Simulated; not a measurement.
# Rh/BeO/Rh: predicting the conductance of a thicker barrier

How it was computed: unnamed code, plane waves with PAW datasets, PBE. Interfaces are relaxed in a short slab (with D3(BJ) where the barrier is layered), set between ideal electrode layers that go on as semi-infinite leads, and the zero-bias conductance G at 300 K comes from T(E) on a typed mesh. The error is the largest of the program's estimates from energy step, mesh, the leads' potential steps and neutrality; its separate bound for narrow resonances between the energies solved isn't counted and can be far larger. The lower electrode is Rh (fcc 111), the upper Rh (fcc 111) and the barrier BeO (wurtzite 0001), on a net of side 2.709 Å; d is the distance between the electrodes' last planes.

The runs shown:

```
planes in the barrier  d (Å)  G (S/m²)  error (%)  lead step (meV)
                    4   7.31   2.02e13         46               14
                    8  11.72   1.42e11         83               14
```

Task: A further run has 12 planes, d = 16.13 Å. Fit G ∝ exp(−βd) to the rows shown and predict its conductance.

**Worked fit.** Through two points, β = ln(2.02e13 / 1.42e11) / (11.72 − 7.31) = 4.96 / 4.41 = 1.125 Å⁻¹. From the last point shown, G = 1.42e11 × exp(−1.125 × 4.41) = 9.95e8 S/m².

**The withheld run.** The run gave 1.50e9 S/m², with an error estimate of 34 % and a lead step of 14 meV. The prediction is 0.662 times that, too low by 34 %. That lies within the runs' own error estimates, carried through the fit.

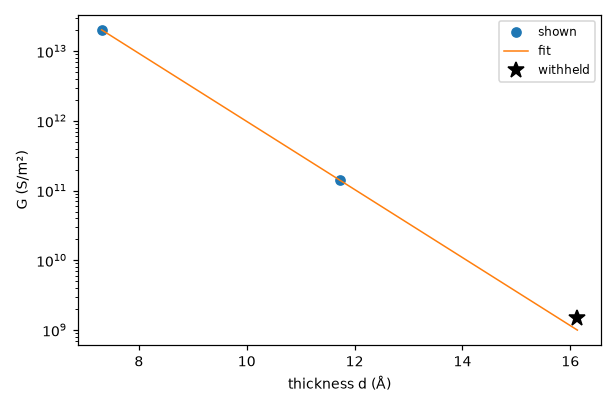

Fit and withheld run.

Caveats: The interfaces are ideal, one cell wide, strained to a common net and relaxed from one registry with their symmetry kept. PBE's gaps are too small, so true decay constants are likely larger where the Fermi level lies deep in a gap. No spin-orbit coupling, phonons, disorder or image charges enter. The rows shown are chosen by tests on error estimates (under 100 to 120 %), lead steps (under 150 meV, though the program warns over 25), intact interfaces and, for fits, a steady trend in the rows shown; the data set holds 414 series of this kind, and not all pass.

Measured cost of this study's runs, whether or not they are used above (PBE, cutoff 420 eV), all on 4 threads of Arm Neoverse V1, shared host:

| run | formula | atoms | k-mesh | wall time |
| --- | --- | --- | --- | --- |
| cell relaxation | Rh | 3 | 18×18×5 | 8.3 s |
| relaxation of atoms | BeRh2O | 16 | 12×12×1 | 62 s |
| SCF and transmission | BeRh8O | 20 | 12×12×1 | 2.5 min |
| SCF and transmission | BeRh4O | 24 | 12×12×1 | 2.7 min |
| SCF and transmission | Be3Rh8O3 | 28 | 12×12×1 | 3.1 min |

[Logs are printed without paths, hosts, clocks, repeated set-up lines and the standing remarks that a program may print on its own settings, such as how far it seeks lower states.]
